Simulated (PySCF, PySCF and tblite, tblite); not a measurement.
# C5H6O2: a path driven as a shift of bonds, and NMR exchange

Aim: the barrier and rate of a shift of bonds in C5H6O2 (`C=C/C(O)=C/C=O`), and what it does to NMR lines.

Computed with tblite 0.8.0 (tight binding) and PySCF 2.14.0 (DFT, with response routines of our own); each step states its level. Atoms count from 0 throughout.

## Step 1: The molecule as given

13 atoms, charge 0, multiplicity 1; geometry from: force field or distance geometry start.

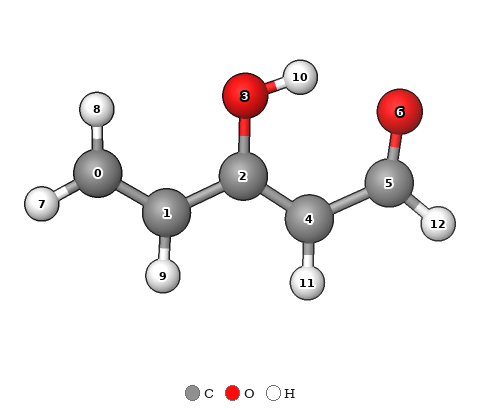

The starting geometry (carbon grey, oxygen red, hydrogen white), atoms numbered.

## Step 2: GFN2-xTB relaxation, start minimum

What the job is given:

```
{"job": {"xc": "GFN2-xTB", "basis": "xTB", "kind": "relax"}, "charge": 0, "multiplicity": 1}
C      2.401900    -0.679600     0.368900
C      1.281700    -0.561700    -0.387100
C      0.043400     0.008900     0.071000
O      0.037000     0.476700     1.361500
C     -1.036900     0.088000    -0.731500
C     -2.318800     0.678600    -0.290400
O     -2.469600     1.132400     0.838500
H      3.301800    -1.118200    -0.029700
H      2.430900    -0.329700     1.398600
H      1.320700    -0.939500    -1.394700
H     -0.853600     0.836700     1.566800
H     -1.020900    -0.278100    -1.756700
H     -3.122000     0.686000    -1.032800
```

Run with:

```sh
$ OMP_NUM_THREADS=1 python ens_run.py task.json out
```

One launch serves the whole session.

The program printed:

```text
step      E/eV     max force
  0    -594.00970    2.136
  1    -594.10333    1.354
  2    -594.12816    0.303
  3    -594.13338    0.211
  4    -594.13816    0.202
  5    -594.14284    0.193
  6    -594.14583    0.158
  7    -594.14962    0.157
  8    -594.15122    0.180
  9    -594.15215    0.088
 10    -594.15291    0.071
 11    -594.15376    0.067
 12    -594.15413    0.043
 13    -594.15433    0.047
 14    -594.15448    0.043
 15    -594.15463    0.036
 16    -594.15476    0.033
 17    -594.15486    0.032
 18    -594.15498    0.043
 19    -594.15513    0.043
 20    -594.15527    0.032
 21    -594.15536    0.028
 22    -594.15543    0.026
 23    -594.15549    0.022
 24    -594.15555    0.022
 25    -594.15561    0.020
 26    -594.15566    0.016
 27    -594.15569    0.015
 28    -594.15572    0.011
 29    -594.15573    0.010
 30    -594.15574    0.007
 31    -594.15575    0.009
 32    -594.15576    0.010
 33    -594.15577    0.008
 34    -594.15577    0.005
 35    -594.15578    0.004
 36    -594.15578    0.004
 37    -594.15578    0.003
 38    -594.15578    0.002
```

Relaxing gained 0.146 eV and moved the atoms by 0.05 Å on average (rms).

## Step 3: Relaxed scan, to the middle

What the job is given:

```
{"job": {"xc": "GFN2-xTB", "basis": "xTB", "coordinate": [["d", [10, 3], 1], ["d", [10, 6], -1]], "kind": "drive"}, "charge": 0, "multiplicity": 1}
C      2.382829    -0.670795     0.372189
C      1.299738    -0.575413    -0.392418
C      0.050506     0.010846     0.076783
O      0.028773     0.458347     1.319778
C     -1.050312     0.092102    -0.739920
C     -2.264357     0.669237    -0.263701
O     -2.423537     1.123532     0.867657
H      3.298288    -1.106406     0.011694
H      2.373130    -0.309716     1.386876
H      1.292544    -0.932583    -1.411790
H     -0.886687     0.825591     1.486985
H     -1.006848    -0.279531    -1.748466
H     -3.098455     0.695275    -0.983394
```

The program printed:

```text
point  coordinate     E/eV
  0     -0.523     -594.13858
  1     -0.359     -594.09013
  2     -0.186     -594.03011
  3     -0.001     -593.99868
```

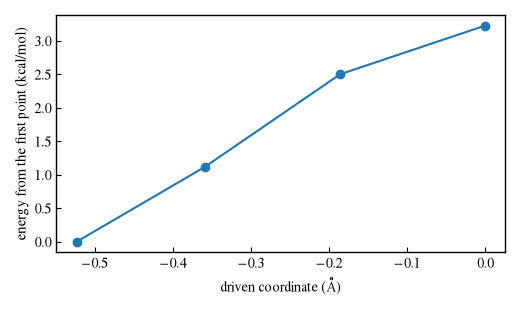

Energy along the scan.

## Step 4: Relaxed scan, from the middle, back

What the job is given:

```
{"job": {"xc": "GFN2-xTB", "basis": "xTB", "coordinate": [["d", [10, 3], 1], ["d", [10, 6], -1]], "kind": "drive"}, "charge": 0, "multiplicity": 1}
C      2.399665    -0.674635     0.366158
C      1.317313    -0.584431    -0.398766
C      0.070696     0.008322     0.089980
O      0.009871     0.456272     1.283863
C     -1.046709     0.081147    -0.762035
C     -2.203428     0.652890    -0.254659
O     -2.287228     1.108819     0.926961
H      3.321041    -1.102308     0.010894
H      2.378092    -0.312150     1.381370
H      1.304897    -0.939977    -1.418768
H     -1.149831     0.878236     1.356264
H     -1.004699    -0.294064    -1.768193
H     -3.094696     0.724023    -0.881286
```

The program printed:

```text
point  coordinate     E/eV
  0     -0.095     -594.00819
  1     -0.187     -594.03037
  2     -0.275     -594.05972
  3     -0.360     -594.09047
  4     -0.442     -594.11777
  5     -0.523     -594.13854
  6     -0.603     -594.15125
  7     -0.683     -594.15555
```

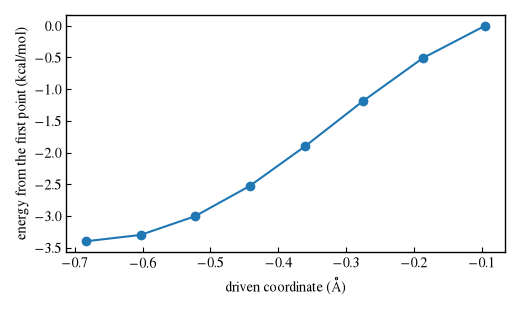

Energy along the scan.

## Step 5: Relaxed scan, from the middle, on

job is that of step 4.

The program printed:

```text
point  coordinate     E/eV
  0      0.091     -594.00409
  1      0.183     -594.02224
  2      0.271     -594.04818
  3      0.357     -594.07732
  4      0.440     -594.10247
  5      0.522     -594.12191
  6      0.602     -594.13355
  7      0.683     -594.13852
```

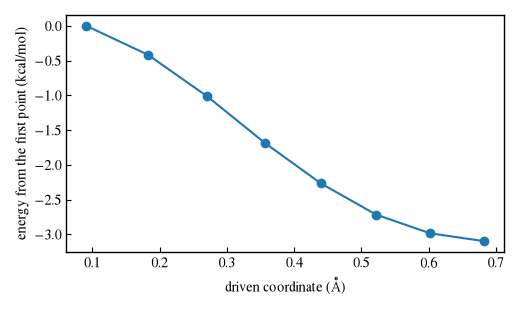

Energy along the scan.

## Step 6: Nudged elastic band, leg 1

What the job is given:

```
{"job": {"xc": "GFN2-xTB", "basis": "xTB", "kind": "neb"}, "charge": 0, "multiplicity": 1}
C      2.385854    -0.670679     0.360507
C      1.300017    -0.578452    -0.400578
C      0.053088     0.011590     0.069848
O      0.037370     0.469286     1.309286
C     -1.051608     0.085600    -0.742244
C     -2.263625     0.666479    -0.265239
O     -2.417680     1.130422     0.862870
H      3.299219    -1.109427    -0.001482
H      2.380385    -0.304106     1.373251
H      1.288784    -0.941745    -1.417734
H     -0.877211     0.837779     1.478052
H     -1.012904    -0.294779    -1.747771
H     -3.101063     0.685846    -0.981365
```

The program printed:

```text
image   E - E0 / eV
  0       0.0000
  1       0.0180
  2       0.1075
  3       0.1573
  4       0.0663
  5       0.0247
  6       0.0171
```

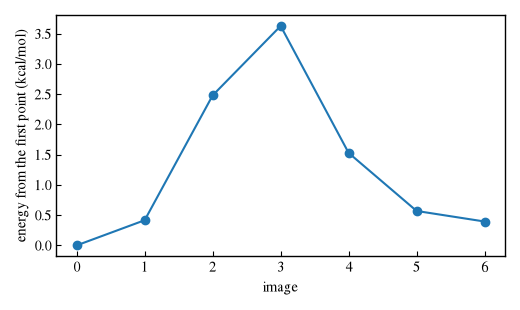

Energy along the band.

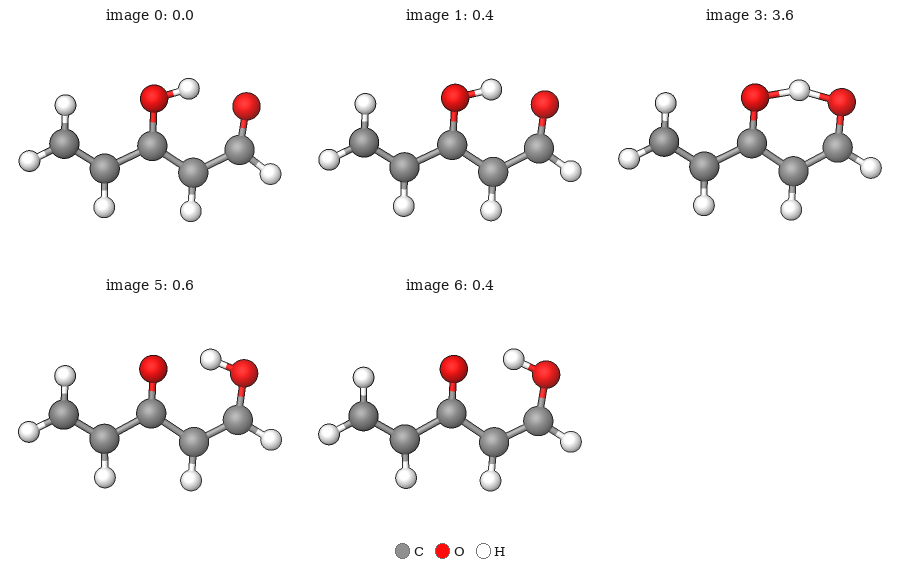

Images along the band, with energies in kcal/mol.

## Step 7: Saddle search, leg 1

What the job is given:

```
{"job": {"xc": "GFN2-xTB", "basis": "xTB", "kind": "saddle"}, "charge": 0, "multiplicity": 1}
C      2.401112    -0.672582     0.367387
C      1.316835    -0.587897    -0.394506
C      0.069833     0.004969     0.095403
O      0.013925     0.459312     1.286390
C     -1.052639     0.072822    -0.752149
C     -2.204588     0.654380    -0.247450
O     -2.282988     1.113058     0.934672
H      3.320913    -1.102593     0.010763
H      2.381489    -0.301804     1.379622
H      1.302634    -0.950917    -1.411903
H     -1.152664     0.881438     1.361617
H     -1.017132    -0.304803    -1.757313
H     -3.096729     0.734617    -0.872532
```

The program printed:

```text
step      E/eV     max force
  0    -593.99849   0.0435
  1    -593.99877   0.0014
lowest wavenumbers (cm-1): -1213.9 72.8 159.7 211.4 343.1 411.3
```

Point group Cs; 1 imaginary mode, 1214i cm⁻¹, carried by H10. Steps downhill from it reached both ends.

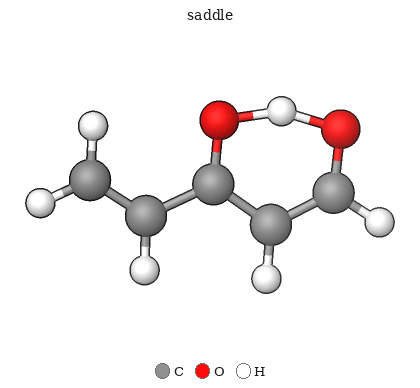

The saddle point.

## Step 8: DFT refinement, start: B3LYP-D3(BJ)/def2-SVP

What the job is given:

```
{"job": {"xc": "B3LYP", "basis": "def2-SVP", "kind": "refine"}, "charge": 0, "multiplicity": 1}
C      2.382829    -0.670795     0.372189
C      1.299738    -0.575413    -0.392418
C      0.050506     0.010846     0.076783
O      0.028773     0.458347     1.319778
C     -1.050312     0.092102    -0.739920
C     -2.264357     0.669237    -0.263701
O     -2.423537     1.123532     0.867657
H      3.298288    -1.106406     0.011694
H      2.373130    -0.309716     1.386876
H      1.292544    -0.932583    -1.411790
H     -0.886687     0.825591     1.486985
H     -1.006848    -0.279531    -1.748466
H     -3.098455     0.695275    -0.983394
```

The program printed:

```text
step      E/eV     max force
  0     -9369.63439   0.7332
  1     -9369.67619   0.1353
  2     -9369.67669   0.0163
  3     -9369.67672   0.0046
```

Run time: 35 s. Hardware: 1 thread of AMD EPYC 7B13, shared host; peak memory 0.57 GiB.

Relaxing gained 0.042 eV and moved the atoms by 0.04 Å on average (rms).

DFT refinement, saddle of leg 1: B3LYP-D3(BJ)/def2-SVP:

What the job is given:

```
{"job": {"xc": "B3LYP", "basis": "def2-SVP", "kind": "refine"}, "charge": 0, "multiplicity": 1}
C      2.402401    -0.675273     0.365809
C      1.316019    -0.585683    -0.393450
C      0.070869     0.011499     0.096387
O      0.011502     0.465219     1.287391
C     -1.049911     0.079168    -0.752727
C     -2.206154     0.652087    -0.247087
O     -2.288612     1.110211     0.934788
H      3.318969    -1.113067     0.010266
H      2.390259    -0.303334     1.377479
H      1.298510    -0.949652    -1.410469
H     -1.155501     0.884785     1.361985
H     -1.010172    -0.299976    -1.757130
H     -3.098182     0.724016    -0.873243
```

The program printed:

```text
step      E/eV     max force
  0     -9369.51353   0.7768
  1     -9369.56425   0.1806
  2     -9369.56500   0.0659
  3     -9369.56518   0.0440
  4     -9369.56548   0.0054
```

It took 42 s on 1 thread of AMD EPYC 7B13, shared host; peak memory 0.6 GiB.

Gain 0.052 eV; displacement 0.03 Å root mean square.

**DFT refinement, end: B3LYP-D3(BJ)/def2-SVP**

What the job is given:

```
{"job": {"xc": "B3LYP", "basis": "def2-SVP", "kind": "refine"}, "charge": 0, "multiplicity": 1}
C      2.451772    -0.709170     0.315184
C      1.343274    -0.594285    -0.405438
C      0.121998     0.017375     0.153994
O      0.087605     0.451177     1.311957
C     -1.029075     0.083907    -0.720376
C     -2.185990     0.634593    -0.282260
O     -2.362938     1.134866     0.919016
H      3.353641    -1.151371    -0.071783
H      2.471315    -0.351694     1.332423
H      1.287095    -0.941713    -1.426826
H     -1.495039     1.020898     1.407725
H     -0.958429    -0.306081    -1.720253
H     -3.064604     0.699314    -0.915961
```

The program printed:

```text
step      E/eV     max force
  0     -9369.58625   0.6739
  1     -9369.63533   0.1210
  2     -9369.63573   0.0162
  3     -9369.63581   0.0272
  4     -9369.63587   0.0078
```

Wall time 42 s (1 thread of AMD EPYC 7B13, shared host); peak memory 0.57 GiB.

Gain 0.050 eV; displacement 0.05 Å root mean square.

## Step 9: Shieldings, start: PBE0/pcSseg-1

What the job is given:

```
{"job": {"kind": "nmr", "xc": "PBE0", "basis": "pcSseg-1", "pop": false}, "charge": 0, "multiplicity": 1}
C      2.396953    -0.668472     0.389021
C      1.310021    -0.579573    -0.390747
C      0.047411     0.006108     0.063409
O      0.015015     0.454606     1.302741
C     -1.062653     0.089134    -0.760685
C     -2.269011     0.674724    -0.255049
O     -2.384365     1.121425     0.897906
H      3.325191    -1.111068     0.020869
H      2.375764    -0.297161     1.416374
H      1.320849    -0.947963    -1.419863
H     -0.919107     0.819153     1.443004
H     -1.017943    -0.286746    -1.782257
H     -3.142513     0.726319    -0.942451
```

The program printed:

```text
coarse grid: 11328 points
cycle   1  E = -343.9256910710  dE =  1.109e+00  |g| = 8.758e-01  |ddm| = 3.291e+00
cycle   2  E = -343.5127152071  dE =  4.130e-01  |g| = 1.687e+00  |ddm| = 2.193e+00
cycle   3  E = -344.0606485938  dE = -5.479e-01  |g| = 2.357e-01  |ddm| = 1.732e+00
cycle   4  E = -344.0718097119  dE = -1.116e-02  |g| = 8.416e-02  |ddm| = 2.488e-01
cycle   5  E = -344.0729007424  dE = -1.091e-03  |g| = 3.183e-02  |ddm| = 7.295e-02
cycle   6  E = -344.0731010461  dE = -2.003e-04  |g| = 9.112e-03  |ddm| = 3.132e-02
cycle   7  E = -344.0731175676  dE = -1.652e-05  |g| = 2.787e-03  |ddm| = 8.397e-03
cycle   8  E = -344.0731194402  dE = -1.873e-06  |g| = 8.227e-04  |ddm| = 2.860e-03
final grid: 110688 points
cycle   9  E = -344.1332323920  dE = -1.448e-05  |g| = 1.313e-02  |ddm| = 3.275e-02
cycle  10  E = -344.1331458573  dE =  8.653e-05  |g| = 2.492e-02  |ddm| = 2.781e-02
cycle  11  E = -344.1332649112  dE = -1.191e-04  |g| = 2.454e-03  |ddm| = 1.994e-02
cycle  12  E = -344.1332661426  dE = -1.231e-06  |g| = 4.836e-04  |ddm| = 2.105e-03
cycle  13  E = -344.1332661837  dE = -4.118e-08  |g| = 1.374e-04  |ddm| = 4.728e-04
cycle  14  E = -344.1332661872  dE = -3.429e-09  |g| = 5.799e-05  |ddm| = 1.505e-04
cycle  15  E = -344.1332661880  dE = -7.940e-10  |g| = 1.582e-05  |ddm| = 6.241e-05
converged SCF energy = -344.1332661880

GIAO shielding tensors (ppm)
atom      isotropic    diamagn.    paramagn.     s11        s22        s33       span
  0 C       46.913     253.166    -206.253    -76.513     42.057    175.196    251.709
  1 C       44.579     255.441    -210.862    -70.093     61.932    141.897    211.990
  2 C        4.113     251.240    -247.127    -87.574     -9.413    109.325    196.899
  3 O      162.831     396.169    -233.337      0.592    164.416    323.486    322.894
  4 C       78.897     260.267    -181.370    -17.670    107.096    147.264    164.934
  5 C      -13.654     244.975    -258.629   -106.498    -33.837     99.372    205.869
  6 O     -177.619     405.620    -583.239   -584.064   -311.597    362.805    946.869
  7 H       25.117      27.522      -2.405     22.376     24.835     28.139      5.763
  8 H       24.391      30.262      -5.871     21.135     23.168     28.870      7.735
  9 H       25.151      31.408      -6.257     23.371     23.551     28.531      5.160
 10 H       15.570      30.235     -14.665      2.415     13.001     31.293     28.878
 11 H       25.959      33.516      -7.557     23.941     25.261     28.676      4.735
 12 H       21.971      26.186      -4.214     19.625     22.255     24.035      4.411
```

Wall time 14 s (1 thread of AMD EPYC 7B13, shared host); peak memory 0.72 GiB.

This run: HOMO -7.11 eV, LUMO -2.27 eV; dipole 3.11 D.

## Step 10: Shieldings, saddle of leg 1: PBE0/pcSseg-1

What the job is given:

```
{"job": {"kind": "nmr", "xc": "PBE0", "basis": "pcSseg-1", "pop": false}, "charge": 0, "multiplicity": 1}
C      2.414213    -0.672007     0.383823
C      1.327482    -0.590897    -0.395099
C      0.065740     0.005643     0.077405
O     -0.002262     0.462955     1.272182
C     -1.064046     0.076639    -0.773114
C     -2.217034     0.659595    -0.237796
O     -2.258845     1.108274     0.957116
H      3.345157    -1.116219     0.024172
H      2.383401    -0.288443     1.407055
H      1.334257    -0.967696    -1.421689
H     -1.152333     0.874409     1.338797
H     -1.038482    -0.302810    -1.792949
H     -3.137250     0.750557    -0.839902
```

The program printed:

```text
coarse grid: 11328 points
cycle   1  E = -343.9269095716  dE =  1.128e+00  |g| = 8.556e-01  |ddm| = 3.286e+00
cycle   2  E = -343.5723875353  dE =  3.545e-01  |g| = 1.607e+00  |ddm| = 1.976e+00
cycle   3  E = -344.0565267713  dE = -4.841e-01  |g| = 1.941e-01  |ddm| = 1.527e+00
cycle   4  E = -344.0653542401  dE = -8.827e-03  |g| = 6.115e-02  |ddm| = 2.220e-01
cycle   5  E = -344.0661546233  dE = -8.004e-04  |g| = 2.041e-02  |ddm| = 5.875e-02
cycle   6  E = -344.0662452586  dE = -9.064e-05  |g| = 6.790e-03  |ddm| = 1.839e-02
cycle   7  E = -344.0662560802  dE = -1.082e-05  |g| = 1.966e-03  |ddm| = 6.147e-03
cycle   8  E = -344.0662569932  dE = -9.131e-07  |g| = 2.948e-04  |ddm| = 1.787e-03
final grid: 110688 points
cycle   9  E = -344.1306249440  dE = -1.862e-05  |g| = 1.403e-02  |ddm| = 3.335e-02
cycle  10  E = -344.1305343623  dE =  9.058e-05  |g| = 2.581e-02  |ddm| = 2.767e-02
cycle  11  E = -344.1306607519  dE = -1.264e-04  |g| = 1.821e-03  |ddm| = 2.033e-02
cycle  12  E = -344.1306615363  dE = -7.845e-07  |g| = 4.164e-04  |ddm| = 1.830e-03
cycle  13  E = -344.1306615735  dE = -3.715e-08  |g| = 1.724e-04  |ddm| = 4.858e-04
cycle  14  E = -344.1306615806  dE = -7.079e-09  |g| = 4.853e-05  |ddm| = 1.720e-04
cycle  15  E = -344.1306615811  dE = -4.936e-10  |g| = 1.974e-05  |ddm| = 5.132e-05
converged SCF energy = -344.1306615811

GIAO shielding tensors (ppm)
atom      isotropic    diamagn.    paramagn.     s11        s22        s33       span
  0 C       44.743     253.323    -208.580    -79.512     37.921    175.819    255.331
  1 C       43.306     255.935    -212.629    -72.203     61.412    140.708    212.911
  2 C       -8.051     250.270    -258.322    -93.803    -37.210    106.860    200.663
  3 O       44.439     400.956    -356.516   -139.037    -70.550    342.905    481.942
  4 C       79.655     259.890    -180.235    -25.846    109.200    155.610    181.456
  5 C       -8.047     247.740    -255.788   -109.220    -19.683    104.761    213.981
  6 O       12.760     401.480    -388.720   -166.864   -141.823    346.966    513.830
  7 H       25.053      27.544      -2.492     22.317     24.895     27.946      5.628
  8 H       24.148      30.374      -6.225     21.020     23.031     28.394      7.375
  9 H       25.012      31.466      -6.454     22.778     23.711     28.547      5.769
 10 H        8.024      24.599     -16.575     -8.649      3.642     29.079     37.728
 11 H       25.797      33.249      -7.452     24.050     25.250     28.092      4.042
 12 H       22.722      26.934      -4.213     20.212     23.054     24.900      4.688
```

Run time: 16 s. Hardware: 1 thread of AMD EPYC 7B13, shared host; peak memory 0.74 GiB.

Key values: HOMO -7.13 eV, LUMO -2.26 eV; dipole 2.96 D.

The fields below are evaluated on a grid from the run's orbitals.

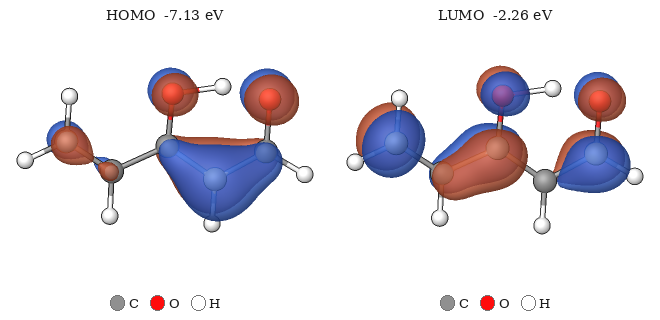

PBE0/pcSseg-1 orbitals near the gap, drawn at the value that encloses 70 % of each; the two colours are the two signs.

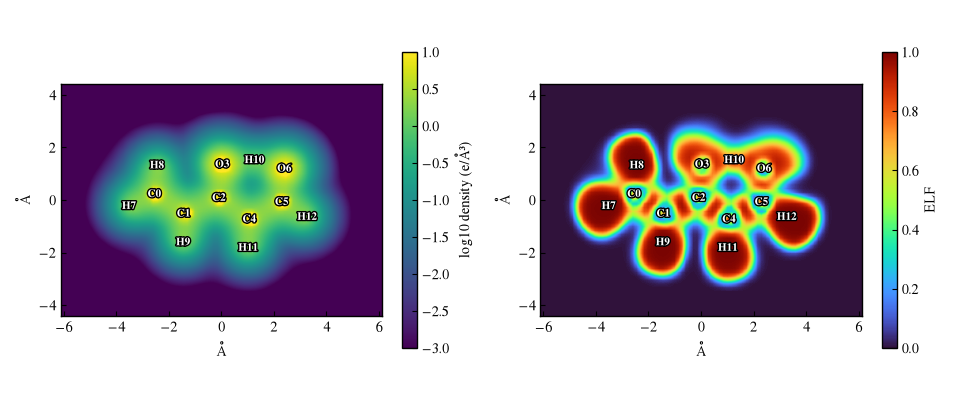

Density (left) and ELF (right) in a plane through or near 13 of the atoms.

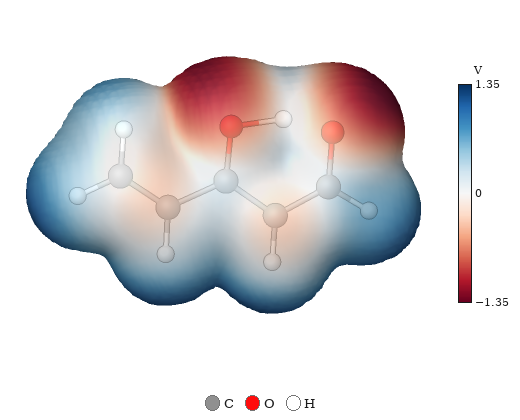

The potential that a unit positive charge feels on the 0.002 e/bohr³ surface, from -1.35 V near O6 to 1.19 V near H9.

(Continued in part 2 of 2.)
